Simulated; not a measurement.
**Molecular dynamics, with input and output: BNH3F3 (part 3 of 3)**

Continued. System: BNH3F3. Method: RKS PBE-D4/cc-pVDZ. It belongs to a series of runs on one base structure; here: dynamics from the highest image of the converged band.

Geometry of the input (Å):
```
B  0.0355  -0.4268  -0.0282
F  -0.2980  0.2796  1.6266
F  1.1872  0.1730  -0.4108
F  -1.0989  -0.1798  -0.7238
N  0.1415  -1.7575  0.6886
H  -0.5676  -2.4539  0.4371
H  1.0752  -2.1816  0.6841
H  -0.1513  -0.7925  1.6944
```

Log, continued
```
md step   195: t =    97.50 fs  T =   488.7 K  F+E_penalty+E_count = -10360.05935347 eV  E_kin = 0.379030 eV  conserved = -10359.68032301 eV  (27 SCF iters, 3 dispersion substeps)
md step   196: t =    98.00 fs  T =   550.1 K  F+E_penalty+E_count = -10360.10670627 eV  E_kin = 0.426649 eV  conserved = -10359.68005734 eV  (27 SCF iters, 3 dispersion substeps)
md step   197: t =    98.50 fs  T =   639.4 K  F+E_penalty+E_count = -10360.17655579 eV  E_kin = 0.495929 eV  conserved = -10359.68062691 eV  (26 SCF iters, 3 dispersion substeps)
md step   198: t =    99.00 fs  T =   745.5 K  F+E_penalty+E_count = -10360.25990837 eV  E_kin = 0.578169 eV  conserved = -10359.68173892 eV  (27 SCF iters, 3 dispersion substeps)
md step   199: t =    99.50 fs  T =   847.1 K  F+E_penalty+E_count = -10360.33970725 eV  E_kin = 0.657008 eV  conserved = -10359.68269913 eV  (27 SCF iters, 3 dispersion substeps)
these checks for a lower state are left out or cut short: starts, cluster_reference, orbital_swaps, neighbouring_geometries, increment
934 factors; their error is unknown
mean field evaluation 1600: about -10360.3499 eV, gradient 7.3e-3 eV
mean field -10360.29818303 eV, -380.7339357641 hartree, gradient 1.6e-5 eV, S^2 0.000000; 0 other end points of the search recorded, 0 dependent functions left out
the calculation of the forces begins
reference -10360.29821303 eV, -380.7339368664 hartree; 21, 21 occupied and 64, 64 virtual orbitals, 934 factors
934 factors; their error is unknown
mean field -10360.29818303 eV, -380.7339357641 hartree, gradient 1.9e-5 eV, S^2 0.000000; 1 other end points of the search recorded, 0 dependent functions left out
the calculation of the forces begins
reference -10360.29821303 eV, -380.7339368664 hartree; 21, 21 occupied and 64, 64 virtual orbitals, 934 factors
md step   200: t =   100.00 fs  T =   925.6 K  F+E_penalty+E_count = -10360.40091758 eV  E_kin = 0.717890 eV  conserved = -10359.68302802 eV  (26 SCF iters, 3 dispersion substeps)
```

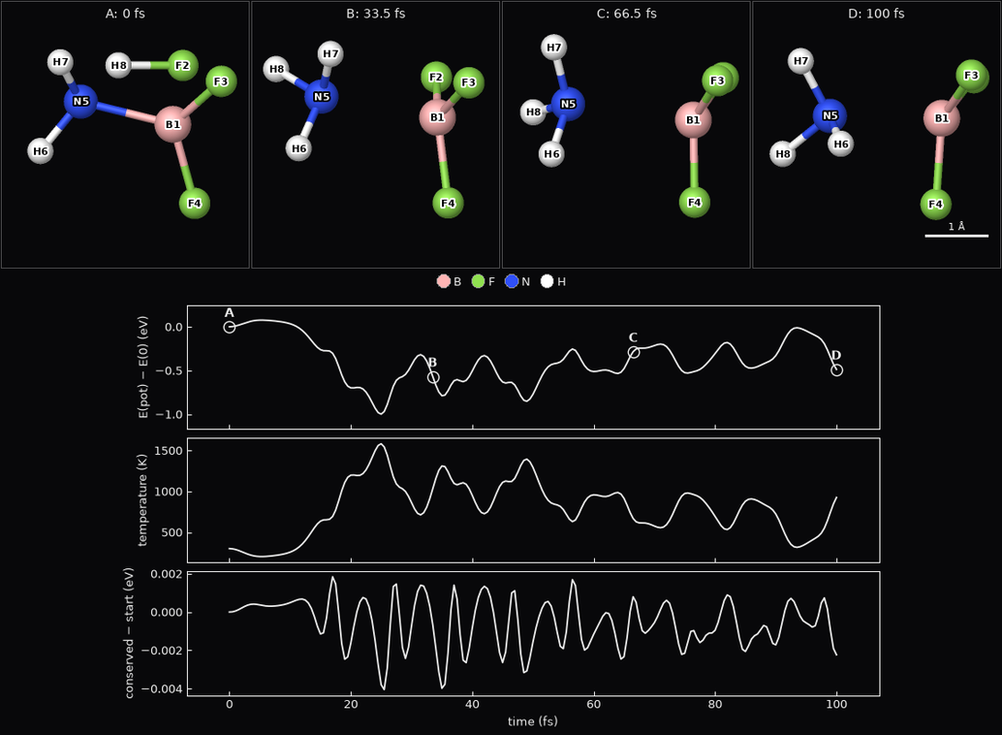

Figure 1. Frames of the molecular dynamics (ball-and-stick, seen at a tilt) above the curves, on which the letters mark them. The trajectory kept here has 201 frames over 100 fs. The temperature starts at 300 K, ranges from 202 to 1582 K and averages 748 K over the second half. The potential energy ends 0.487 eV below its first value. The conserved quantity stays within 0.0059 eV. After an unweighted best fit of the last frame on the first, the root-mean-square displacement is 0.83 Å, and H8 has moved furthest (1.52 Å).

```
Total energy: -10360.40094758 eV, -380.7377122915 hartree
Atom 0 at    -0.024464    -0.174500     0.232374 Å, force    -0.443047     1.114203     2.238991 eV/Å
Atom 1 at    -0.314248     0.720300     1.370579 Å, force     0.566729    -2.138413    -1.802838 eV/Å
Atom 2 at     1.268575     0.083932    -0.249938 Å, force    -1.239278    -0.307174    -0.263515 eV/Å
Atom 3 at    -1.167996    -0.410773    -0.516961 Å, force     0.442270     0.943092    -0.655176 eV/Å
Atom 4 at     0.164020    -1.989781     0.462138 Å, force    -0.299923    -0.992380     0.590914 eV/Å
Atom 5 at     0.445041    -2.121361    -0.516474 Å, force    -0.152373    -0.199173    -0.353174 eV/Å
Atom 6 at     0.975876    -2.387796     0.959328 Å, force    -0.019663     0.151182     0.406856 eV/Å
Atom 7 at    -0.659418    -2.671158     0.620140 Å, force     1.145285     1.428663    -0.162058 eV/Å
Dipole moment:     0.173235    -1.212242    -0.013879 e Å
```

Trajectory as extended XYZ (Å, eV, eV/Å), 12 of the 201 frames kept, from step=0 to step=200
```
8
Properties=species:S:1:pos:R:3:forces:R:3 step=0 time_fs=0.0 energy=-10359.91346 temperature=300.0
B     0.0355   -0.4268   -0.0282    0.0071  -0.0188  -0.0023
F    -0.2980    0.2796    1.6266   -0.0141   0.0174   0.0142
F     1.1872    0.1730   -0.4108    0.0043   0.0027  -0.0025
F    -1.0989   -0.1798   -0.7238   -0.0077   0.0020  -0.0046
N     0.1415   -1.7575    0.6886    0.0179   0.0142  -0.0057
H    -0.5676   -2.4539    0.4371   -0.0096   0.0073   0.0063
H     1.0752   -2.1816    0.6841   -0.0021  -0.0065   0.0001
H    -0.1513   -0.7925    1.6944    0.0042  -0.0182  -0.0054
8
Properties=species:S:1:pos:R:3:forces:R:3 step=18 time_fs=9.0 energy=-10359.86216 temperature=234.4
B     0.0105   -0.3962    0.0173   -0.0983  -0.0481   0.0237
F    -0.2997    0.2726    1.5989    0.0278  -0.4059  -0.4545
F     1.1660    0.1498   -0.4169    0.4293   0.2046   0.0517
F    -1.0954   -0.1369   -0.7345   -0.0087  -0.3676   0.3381
N     0.1771   -1.7904    0.6982   -0.7262   1.2874   0.7374
H    -0.4620   -2.5613    0.4934    0.0435  -0.0427  -0.0926
H     1.1400   -2.0768    0.8739    0.1526  -0.2285  -0.2205
H    -0.1814   -0.8995    1.6663    0.1799  -0.3993  -0.3833
8
Properties=species:S:1:pos:R:3:forces:R:3 step=36 time_fs=18.0 energy=-10360.36656 temperature=884.2
B    -0.0210   -0.3463    0.0743   -0.2260   2.3027   2.0158
F    -0.3001    0.2601    1.5455    0.2478  -0.2443  -2.0458
F     1.1606    0.1324   -0.4216    0.3582  -0.1884  -0.0057
F    -1.0934   -0.1095   -0.7338   -0.2201  -0.7325   0.0814
N     0.1909   -1.7835    0.7367    0.6304  -1.6569  -1.8902
H    -0.3208   -2.6304    0.4886   -0.3185  -0.1924  -0.4790
H     1.1697   -2.0445    0.8765    0.3881   0.0937  -0.2374
H    -0.1346   -1.4476    1.6042   -0.8599   0.6182   2.5608
8
Properties=species:S:1:pos:R:3:forces:R:3 step=55 time_fs=27.5 energy=-10360.52541 temperature=1090.9
B    -0.0654   -0.1673    0.2367    0.8656  -2.0074  -4.7637
F    -0.2940    0.2484    1.4241   -0.8427   2.9875   3.9096
F     1.1665    0.1082   -0.4217   -0.5541  -0.0522   0.9211
F    -1.0970   -0.1094   -0.7235    0.3403  -0.2866   0.9507
N     0.1971   -1.8421    0.7874    1.0494  -0.1996  -4.7787
H    -0.2093   -2.5989    0.2206   -0.0508   0.0316  -0.1977
H     1.2117   -1.9482    0.7059    0.3199  -0.0788   0.0519
H    -0.0583   -2.0075    1.6896   -1.1275  -0.3945   3.9067
8
Properties=species:S:1:pos:R:3:forces:R:3 step=73 time_fs=36.5 energy=-10360.57938 temperature=1158.8
B    -0.0610   -0.1017    0.1540   -0.1704  -0.7081   2.1536
F    -0.3145    0.3389    1.4272    0.1343   0.9554  -0.0707
F     1.1585    0.0840   -0.3926    0.7304   0.2175  -0.2294
F    -1.0938   -0.1228   -0.6859   -0.8984  -0.2141  -0.8637
N     0.2108   -1.9469    0.7846    1.4772   1.9325  -4.7462
H    -0.0974   -2.4937   -0.0283   -0.2672  -0.4510   0.2303
H     1.2319   -1.9053    0.6469    0.0680  -0.1027   0.2144
H     0.0501   -2.3993    1.6096   -1.0738  -1.6296   3.3115
8
Properties=species:S:1:pos:R:3:forces:R:3 step=91 time_fs=45.5 energy=-10360.55625 temperature=1126.1
B    -0.0588   -0.1074    0.1388   -0.8230   0.5503   3.7820
F    -0.3367    0.4800    1.4623    0.7243  -1.0146  -2.4943
F     1.1764    0.0677   -0.3681    0.3548   0.0956  -0.2254
F    -1.1217   -0.1451   -0.6748   -0.2435  -0.2565  -0.4932
N     0.2508   -2.0495    0.7110    0.6905   1.1845  -2.3681
H    -0.0657   -2.6147   -0.1064    0.5768   0.3636   0.0518
H     1.2932   -1.9977    0.7246   -0.5634  -0.3180  -0.2494
H    -0.0171   -2.6297    1.4634   -0.7165  -0.6047   1.9966
8
Properties=species:S:1:pos:R:3:forces:R:3 step=109 time_fs=54.5 energy=-10360.31582 temperature=816.5
B    -0.0968   -0.0941    0.3271    1.1384  -1.2641  -5.4255
F    -0.3344    0.5901    1.4175   -0.1610   0.1154   1.4197
F     1.2024    0.0559   -0.3461   -2.0117  -0.0084   1.4957
F    -1.1573   -0.1767   -0.6761    1.6080  -0.0765   2.1260
N     0.2850   -2.1320    0.6097    1.1259   0.5166  -0.3270
H     0.1346   -2.7058   -0.2633   -0.4945   0.5908   0.9183
H     1.3312   -2.2607    0.7515   -1.1594   0.4685   0.1156
H    -0.1849   -2.5299    1.4373   -0.0458  -0.3424  -0.3229
8
Properties=species:S:1:pos:R:3:forces:R:3 step=127 time_fs=63.5 energy=-10360.44120 temperature=979.0
B    -0.0776   -0.1292    0.2475    0.0044   1.0906   0.6944
F    -0.3308    0.6856    1.3939    0.2978  -1.8447  -1.0622
F     1.1610    0.0442   -0.2755    0.4046   0.2519  -0.2572
F    -1.1373   -0.2138   -0.6069    0.0222  -0.4063   0.1447
N     0.3174   -2.1624    0.5229   -1.4612  -0.1890   1.2455
H     0.0379   -2.6952   -0.3547    0.9519   0.6710   0.9498
H     1.2987   -2.3505    0.8970   -1.3216   0.0251  -0.9129
H    -0.3769   -2.5325    1.2509    1.1018   0.4014  -0.8021
8
Properties=species:S:1:pos:R:3:forces:R:3 step=145 time_fs=72.5 energy=-10360.18050 temperature=644.9
B    -0.0619   -0.1079    0.1953   -0.8159   1.2265   4.1188
F    -0.3184    0.7179    1.3432    0.1615  -1.5577  -0.7600
F     1.1464    0.0443   -0.2168    3.1763   0.5330  -1.8693
F    -1.1224   -0.2674   -0.5338   -2.0006  -0.5663  -1.9661
N     0.2836   -2.1424    0.4782   -0.2726  -1.5345   0.7391
H     0.2422   -2.5858   -0.4971   -0.3778   0.5869   1.3644
H     1.2432   -2.4786    0.8234   -1.3675   0.6699  -0.1766
H    -0.4639   -2.6200    1.1197    1.4967   0.6422  -1.4503
8
Properties=species:S:1:pos:R:3:forces:R:3 step=164 time_fs=82.0 energy=-10360.09289 temperature=532.5
B    -0.0776   -0.0437    0.3250    1.5262  -3.7462  -5.8947
F    -0.3055    0.7075    1.2898   -1.0738   2.6516   4.6843
F     1.2329    0.0641   -0.2192   -1.3639  -0.0019   0.1668
F    -1.1682   -0.3417   -0.5202    0.9196   0.6130   0.3682
N     0.2321   -2.1128    0.4549   -0.5219  -1.6637   0.8481
H     0.2509   -2.3428   -0.5895    0.1839   0.3415   1.4565
H     1.1626   -2.4114    0.8928   -1.1825   0.3120  -0.8100
H    -0.5177   -2.8062    0.8703    1.5124   1.4937  -0.8191
8
Properties=species:S:1:pos:R:3:forces:R:3 step=182 time_fs=91.0 energy=-10360.12132 temperature=567.2
B    -0.0247   -0.1403    0.2068   -1.0641   1.3864   2.9694
F    -0.3196    0.7488    1.3579    0.6473  -2.1598  -2.0105
F     1.2769    0.0821   -0.2273   -1.2088  -0.4454  -0.4590
F    -1.1860   -0.3924   -0.5082    0.8993   0.7804  -0.6240
N     0.1773   -2.0765    0.4636    0.1155  -0.3756  -0.1453
H     0.3294   -2.0338   -0.5746   -0.0465  -0.7215   0.7037
H     1.1095   -2.3155    0.8839   -0.8391  -0.1479  -0.2285
H    -0.5754   -2.8432    0.6542    1.4964   1.6834  -0.2058
8
Properties=species:S:1:pos:R:3:forces:R:3 step=200 time_fs=100.0 energy=-10360.40092 temperature=925.6
B    -0.0245   -0.1745    0.2324   -0.4430   1.1142   2.2390
F    -0.3142    0.7203    1.3706    0.5667  -2.1384  -1.8028
F     1.2686    0.0839   -0.2499   -1.2393  -0.3072  -0.2635
F    -1.1680   -0.4108   -0.5170    0.4423   0.9431  -0.6552
N     0.1640   -1.9898    0.4621   -0.2999  -0.9924   0.5909
H     0.4450   -2.1214   -0.5165   -0.1524  -0.1992  -0.3532
H     0.9759   -2.3878    0.9593   -0.0197   0.1512   0.4069
H    -0.6594   -2.6712    0.6201    1.1453   1.4287  -0.1621
```

Summary

- outcome: finished
- mean temperature over the second half: 748 K
- trajectory: 200 steps, 100 fs
- ensemble: nve
- temperature in the input: 300.0 K
- time step: 0.5 fs
- potential energy (last step): −10360.4009 eV
- mean-field energy (last step): −10360.2982 eV
- largest force (length of the vector) (last step): 2.854 eV/Å
- hardware: 2 threads of AMD EPYC (Zen 5), 64 GiB of memory available, shared host
- wall time: 89 s (CPU time 2.8 min)
- peak memory: 0.13 GiB

So short a trajectory is not equilibrated.
